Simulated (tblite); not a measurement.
```xyz
15
charge 0, multiplicity 1
C     3.1695   -1.5103   -1.0539
C     2.2413   -1.3845   -0.2989
Ge    0.7641   -1.1464    0.8683
N    -0.3918    0.0385    0.0716
C    -1.7392   -0.1255   -0.1098
C    -2.2538    0.9880   -0.7025
C    -1.1800    1.8841   -0.8976
C    -0.0611    1.2747   -0.4141
H     3.9828   -1.6260   -1.7133
H    -0.0075   -2.4156    1.0530
H     1.2514   -0.5659    2.1654
H    -2.2226   -1.0342    0.2010
H    -3.2786    1.1546   -0.9733
H    -1.2363    2.8581   -1.3440
H     0.9573    1.6183   -0.3796
```

Work out the structure from the coordinates.

Formula C₆H₇GeN. SMILES: `C#[C][GeH2][n]1cccc1`. Among its groups: alkyne. This geometry has C1 symmetry. Coordination: 2 C linear; 1 Ge tetrahedral; 1 N trigonal planar; 4 C trigonal planar.

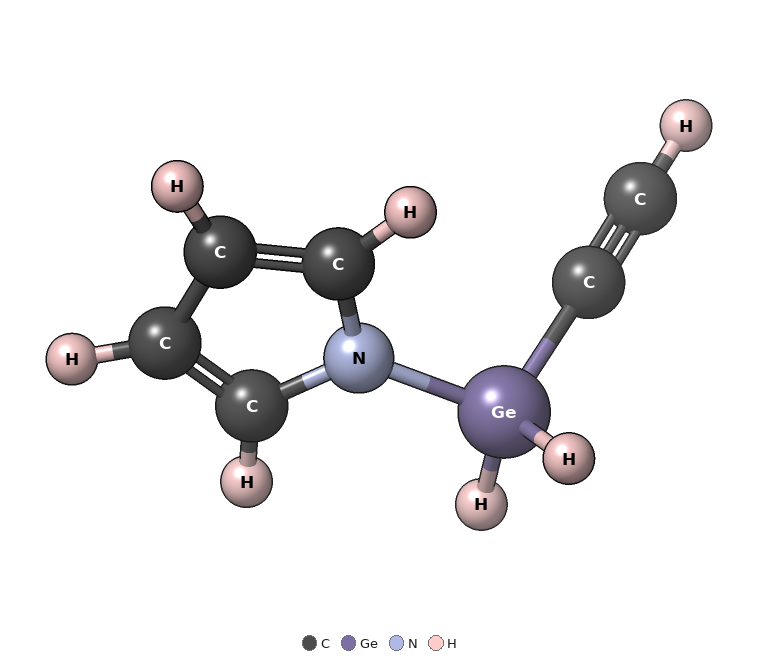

Simulated data, not a measurement (program: tblite).

The GFN2-xTB harmonic vibrations run behind this (15 atoms in its input) needed 0.42 s of wall time on one thread of Arm Neoverse V2, with a peak memory of 0.18 GiB. The host was shared with other jobs.
